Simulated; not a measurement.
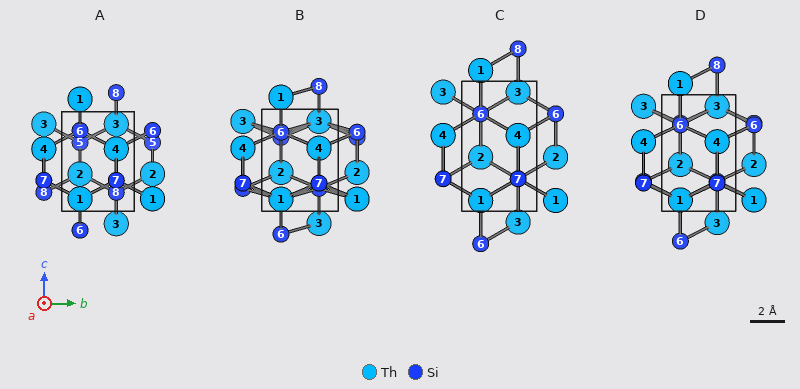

4 geometries from one relaxation of solid ThSi (built on the FeB type) (coarse preliminary run), in shuffled order. The picture is a ball-and-stick view of the cell of the calculation, seen along the a axis.

The calculation used an electronic-structure code, DFT PBE, scalar-relativistic, plane waves, PAW. (plane-wave cutoff 420 eV; k-point mesh 4 × 4 × 4; occupations gaussian; smearing width 0.05 eV; no spin polarisation; cell relaxed at fixed volume; force threshold 0.04 eV/Å; at most 40 steps)

Q: Order the frames from highest to lowest energy.

A: A, B, D, C. They are steps 0, 5, 8, 16, at +2003 meV per atom, +199 meV per atom, +59.1 meV per atom relative to the last. The largest moves relative to the cell, 0.89 Å, are those of Si5, Si6, Si7 and Si8. Si5 goes along [−2 0 1]. By element the largest moves are Si 0.89 Å, Th 0.53 Å. The drawn cell changes at constant volume: a 8.116 → 6.020 Å (−25.8 %), b 4.351 → 4.501 Å (+3.4 %), c 5.987 → 7.803 Å (+30.3 %). Some distances before and after: Th1–Si8 4.234 → 3.004 Å, Si5–Si6 4.121 → 3.010 Å, Th1–Si5 3.593 → 3.004 Å, Th1–Si6 2.462 → 3.004 Å. New bonds form: Th1–Si8 (4.23 → 3.00 Å), Th2–Si7 (4.23 → 3.00 Å), Th3–Si6 (4.23 → 3.00 Å), Th4–Si5 (4.23 → 3.00 Å). Bond angles that change, for instance: Si5–Th3–Si5 122.5° → 97.1°, Th3–Si5–Th3 122.5° → 97.1°, Si5–Th3–Si8 117.2° → 128.7°. The space group (tolerance 0.01 Å) goes from Pnma (No. 62) to P6_3/mmc (No. 194). The energy falls by 2003 meV per atom in 14 accepted moves (16 points after the start). Largest force component: 4.9 eV/Å at the start, 0.036 eV/Å at the end. The pressure goes from 28.23 to 0.99 GPa. At 2 points the geometry stayed and the basis and grid were re-selected for the new cell (energy shift of 19.2 meV per atom at most each time). The run took of the order of 9 core-minutes on a shared host.
